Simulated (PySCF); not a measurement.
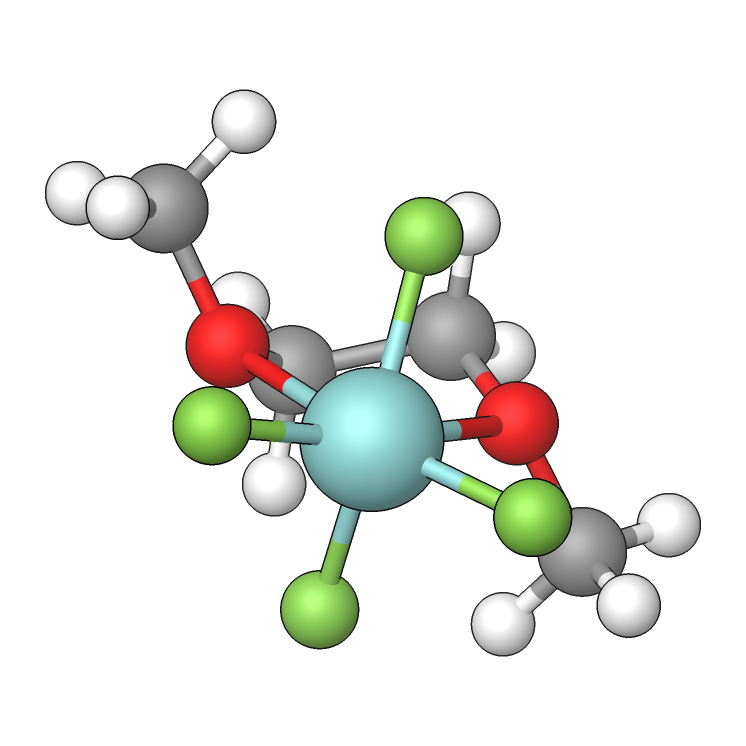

Rendered structure (ball-and-stick style). Colours: zirconium light teal, fluorine green, oxygen red, carbon grey, hydrogen white.

Charge 0, singlet. Computed geometry: PBE0-D3(BJ)/def2-SVP optimisation. No frequency run is at hand to confirm it as a minimum.

Give the formula.

Answer. C4H10F4O2Zr, 21 atoms: 4 carbon, 10 hydrogen, 4 fluorine, 2 oxygen and 1 zirconium.

Give a SMILES string for it.

Answer. C[O]1CC[O](C)->[Zr]<-1([F])([F])([F])[F]

Count the bonded pairs by element.

Answer. 10 C–H, 4 C–O, 4 F–Zr, 2 O–Zr, 1 C–C.

Cost: the PBE0-D3(BJ)/def2-SVP geometry optimisation behind this (21 atoms in its input) took 3.4 min of wall time on 2 threads of AMD EPYC 7B13, with a peak memory of 1.5 GiB. The host was shared with other jobs, which can slow a run.
